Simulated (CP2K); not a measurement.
**SnNH4Cl (SMILES [NH2][SnH2][Cl]) at PM3**

What is the energy difference between two shapes of SnNH4Cl at PM3? 

Program for the calculation: CP2K 2026.2.

4 further runs of the same task are left out: 4 set aside as unsound or not needed.

## Step 1: The molecule

The species is SnNH4Cl (7 atoms), meant as a singlet with charge 0. SMILES: `[NH2][SnH2][Cl]`. Geometry: relaxed at PBE0-D4/def2-TZVP. This is one conformer, not always the lowest.

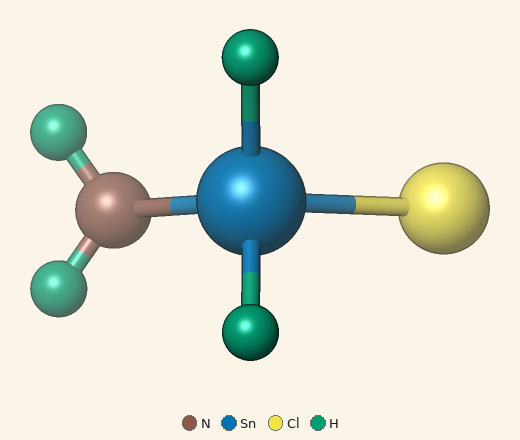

The structure, seen from a chosen angle (nitrogen brown, tin blue, chlorine yellow, hydrogen teal).

## Step 2: The energy at PM3

The input, molecule.xyz:

```xyz
7

N     -0.972800    -0.020100    -0.835200
Sn     0.562300     0.041400     0.449100
Cl     0.846400    -2.133500     1.251000
H     -1.803500     0.485500    -0.566500
H     -0.756400     0.165200    -1.803000
H      0.172800     0.976800     1.814600
H      2.012400     0.416800    -0.355700
```

The input, job.inp:

```
&GLOBAL
   PROJECT job
   RUN_TYPE ENERGY
   PRINT_LEVEL MEDIUM
&END

&FORCE_EVAL
   METHOD QUICKSTEP
   &DFT
      # Quickstep
      &QS
         METHOD PM3
         EPS_DEFAULT 1.0E-10
         &SE
            &COULOMB
               CUTOFF [angstrom] 50
               RC_RANGE [angstrom] 0
            &END
            &EXCHANGE
               CUTOFF [angstrom] 50
               RC_RANGE [angstrom] 0
            &END
         &END
      &END
      # no periodic images
      &POISSON
         PERIODIC NONE
         POISSON_SOLVER ANALYTIC
      &END
      # SCF settings
      &SCF
         SCF_GUESS ATOMIC
         EPS_SCF 1.0E-06
         MAX_SCF 40
         &OT
            MINIMIZER DIIS
            PRECONDITIONER FULL_SINGLE_INVERSE
         &END
         &OUTER_SCF
            EPS_SCF 1.0E-06
            MAX_SCF 8
         &END
      &END
      # extra output
      &PRINT
         &MOMENTS
            PERIODIC F
            REFERENCE COM
            MAX_MOMENT 1
         &END
         &MO_CUBES
            NLUMO 3
            NHOMO -1
            WRITE_CUBE F
         &END
         &HIRSHFELD OFF
         &END
      &END
   &END
   &SUBSYS
      &CELL
         ABC 15.8 15.1 15.6
         PERIODIC NONE
      &END
      &TOPOLOGY
         COORD_FILE_NAME molecule.xyz
         COORD_FILE_FORMAT XYZ
         &CENTER_COORDINATES
         &END
      &END
   &END
&END
```

Launch:

```
$ OMP_NUM_THREADS=1 cp2k.psmp -i job.inp -o job.out
```

Log:

```text
CP2K| version string:                                       CP2K version 2026.2
[...]
 GLOBAL| Method name                                                        CP2K
[...]
 GLOBAL| Run type                                                         ENERGY
[...]
                             - Atoms:                                          7
[...]
                             - Spherical basis functions:                     16
[...]
 Number of electrons:                                                         20
[...]
     1 OT DIIS     0.80E-01    0.0     0.35977475       -20.5435440470 -2.05E+01
[...]
    12 OT DIIS     0.80E-01    0.0     0.00000098       -22.8715656656 -1.41E-10
  *** SCF run converged in    12 steps ***
  Core-core repulsion energy [eV]:                            804.93216674294615
  Core Hamiltonian energy [eV]:                              -935.50032149038589
  Two-electron integral energy [eV]:                         -983.59759595774062
  Electronic energy [eV]:                                   -1427.29911946925608
  Total energy [eV]:                                         -622.36695272631005
  Atomic reference energy [eV]:                               622.31536877142685
  Heat of formation [kcal/mol]:                                -1.18955435319182
[...]
 SE_DIPOLE| Moment [Debye]          0.51638316      -3.79444638       1.41789278
 SE_DIPOLE| Derivative [a.u.]       0.00000000       0.00000000       0.00000000
 *** WARNING in qs_scf_post_se.F:140 :: Printing of MO cube files not ***
 *** implemented for Semi-Empirical method.                           ***
 ENERGY| Total FORCE_EVAL ( QS ) energy [hartree]            -22.871565665571886
[...]
```

Wall time 0.62 s (1 thread of Arm Neoverse V1, shared host).

## Step 3: The distorted shape

The input, molecule.xyz:

```xyz
7

N     -1.043903     0.006995    -0.834031
Sn     0.512034     0.058238     0.501720
Cl     0.851551    -2.132426     1.240679
H     -1.856950     0.455718    -0.598842
H     -0.735421     0.123444    -1.747324
H      0.190318     0.901165     1.773921
H      1.996868     0.365349    -0.274269
```

The input, mol.inp:

```
&GLOBAL
    PROJECT_NAME mol
    RUN_TYPE ENERGY
    PRINT_LEVEL MEDIUM
&END GLOBAL

&FORCE_EVAL
    METHOD Quickstep
    &DFT
        CHARGE 0
        MULTIPLICITY 1
        &QS
            METHOD PM3
            EPS_DEFAULT 1.0E-10
            &SE
                &COULOMB
                    CUTOFF [angstrom] 50
                    RC_RANGE [angstrom] 0
                &END COULOMB
                &EXCHANGE
                    CUTOFF [angstrom] 50
                    RC_RANGE [angstrom] 0
                &END EXCHANGE
            &END SE
        &END QS
        &POISSON
            PERIODIC NONE
            POISSON_SOLVER ANALYTIC
        &END POISSON
        &SCF
            SCF_GUESS ATOMIC
            EPS_SCF 1.0E-06
            MAX_SCF 40
            &OT ON
                MINIMIZER DIIS
                PRECONDITIONER FULL_SINGLE_INVERSE
            &END OT
            &OUTER_SCF
                EPS_SCF 1.0E-06
                MAX_SCF 8
            &END OUTER_SCF
        &END SCF
        &PRINT
            &MOMENTS
                PERIODIC F
                REFERENCE COM
                MAX_MOMENT 1
            &END MOMENTS
            &MO_CUBES
                NLUMO 3
                NHOMO -1
                WRITE_CUBE F
            &END MO_CUBES
            &HIRSHFELD OFF
            &END HIRSHFELD
        &END PRINT
    &END DFT
    &SUBSYS
        &CELL
            ABC [angstrom] 15.9 15 15.5
            PERIODIC NONE
        &END CELL
        &TOPOLOGY
            COORD_FILE_NAME molecule.xyz
            COORD_FILE_FORMAT XYZ
            &CENTER_COORDINATES
            &END CENTER_COORDINATES
        &END TOPOLOGY
    &END SUBSYS
&END FORCE_EVAL
```

Launch:

```
$ OMP_NUM_THREADS=1 cp2k.psmp -i mol.inp > mol.out 2>&1
```

Log:

```text
CP2K| version string:                                       CP2K version 2026.2
[...]
 GLOBAL| Method name                                                        CP2K
[...]
 GLOBAL| Run type                                                         ENERGY
[...]
                             - Atoms:                                          7
[...]
                             - Spherical basis functions:                     16
[...]
 Number of electrons:                                                         20
[...]
     1 OT DIIS     0.80E-01    0.0     0.36012349       -20.4910574869 -2.05E+01
[...]
    12 OT DIIS     0.80E-01    0.0     0.00000082       -22.8638615305 -2.98E-10
  *** SCF run converged in    12 steps ***
  Core-core repulsion energy [eV]:                            808.11214426278241
  Core Hamiltonian energy [eV]:                              -935.80469288348831
  Two-electron integral energy [eV]:                         -988.92952785663272
  Electronic energy [eV]:                                   -1430.26945681180473
  Total energy [eV]:                                         -622.15731254902221
  Atomic reference energy [eV]:                               622.31536877142685
  Heat of formation [kcal/mol]:                                 3.64486336567265
[...]
 SE_DIPOLE| Moment [Debye]          0.71682064      -3.87927994       1.44133009
 SE_DIPOLE| Derivative [a.u.]       0.00000000       0.00000000       0.00000000
 *** WARNING in qs_scf_post_se.F:140 :: Printing of MO cube files not ***
 *** implemented for Semi-Empirical method.                           ***
 ENERGY| Total FORCE_EVAL ( QS ) energy [hartree]            -22.863861530479273
[...]
```

Wall time 0.64 s (1 thread of Arm Neoverse V1, shared host).

## Step 4: Results

Level: PM3.

| quantity | value |
| --- | --- |
| first shape: total energy | -22.87157 Eh |
| first shape: dipole moment | 4.08 D |
| first shape: heat of formation | -1.2 kcal/mol |
| distorted shape: total energy | -22.86386 Eh |
| distorted shape: dipole moment | 4.20 D |
| distorted shape: heat of formation | 3.6 kcal/mol |
| energy change with the atoms displaced | 0.210 eV |

In words: With the atoms displaced the energy rises by 0.21 eV (4.8 kcal/mol). The first shape isn't relaxed at this level, so the change isn't measured from a minimum.
